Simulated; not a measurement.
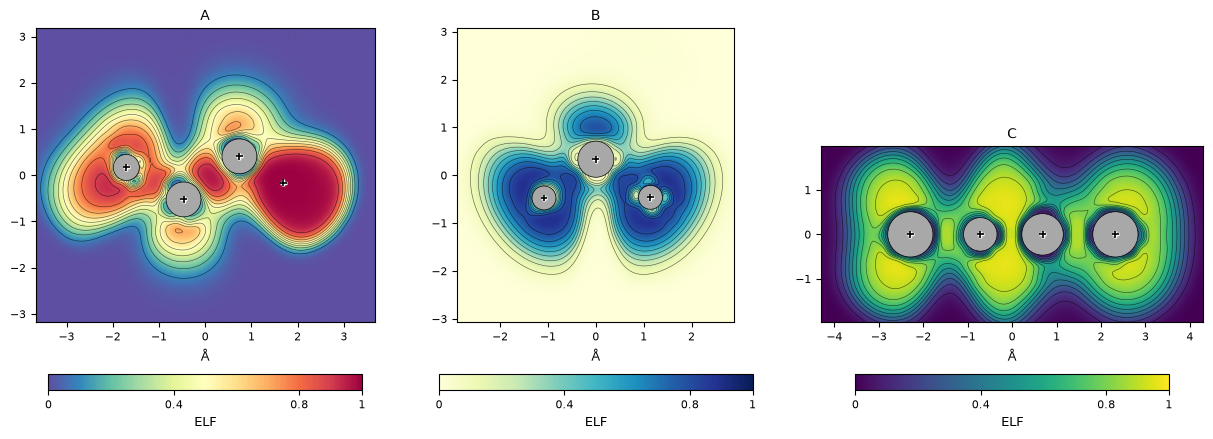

The electron localisation function of 3 systems, each on a plane through atoms (crosses mark nuclei in the plane; grey discs cover the cores).

These are results of isolated molecule in a Gaussian basis; Kohn-Sham density functional theory, functional PBE0, not measurements.

System 1: C2H6O, the plane of atoms C1, C2 and O3. Geometry: PBE-D3(BJ)/def2-SVP.

```xyz
9

C    -2.4453   -0.2980    0.2643
C    -1.1601   -0.6406   -0.4835
O    -0.5443    0.4877   -1.0803
H    -2.8691   -1.1887    0.7727
H    -3.2224    0.0863   -0.4314
H    -2.2556    0.4846    1.0263
H    -1.3630   -1.4497   -1.2307
H    -0.4107   -1.0549    0.2242
H    -1.1872    0.8617   -1.7105
```

System 2: CHF3Ge, the plane of atoms F3, C1 and F4. Geometry: B3LYP-D3(BJ)/def2-SVP.

```csv
atom,x (Å),y (Å),z (Å)
C,-3.3188,1.1283,1.5262
F,-1.0550,-0.1473,2.5843
F,-3.8755,0.1050,2.2134
F,-3.3116,2.2532,2.3447
Ge,-1.2743,0.9787,1.2502
H,-3.9638,1.3607,0.6576
```

System 3: CBCl2 (SMILES Cl[B+][C]Cl) (charge +1), a plane that holds the molecular axis. Geometry: B3LYP/6-31G*.

```xyz
4

C     0.0000    0.0000   -0.7170
B     0.0000    0.0000    0.6843
Cl    0.0000    0.0000   -2.2908
Cl    0.0000    0.0000    2.3236
```

**Match each panel to its system.**

Panel A is system 1, C2H6O: the plane holds C, O and H. C–O (1.42 Å): the ELF peaks at about 0.90 between the atoms (a polar covalent bond). Panel B is system 2, CHF3Ge: the plane holds C and F. C–F (1.35 Å): the ELF peaks at about 0.85 between the atoms, as expected for a polar covalent bond. Panel C is system 3, CBCl2: the plane holds C, B and Cl. C–B (1.40 Å): the ELF peaks at about 0.90 between the atoms (a covalent bond).

Time and hardware: 3 timed runs behind this (inputs of 4 to 9 atoms) took 1.5 to 7.5 s of wall time each, on 1 to 2 threads of Intel Xeon 6975P-C (Granite Rapids). Launch command of the longest: `dft run input.yaml --threads 1 --pin off --max-ram 2610MiB --events-out events.jsonl --progress --plain --runs-dir runs`. The hosts were shared, and the program was a development build.
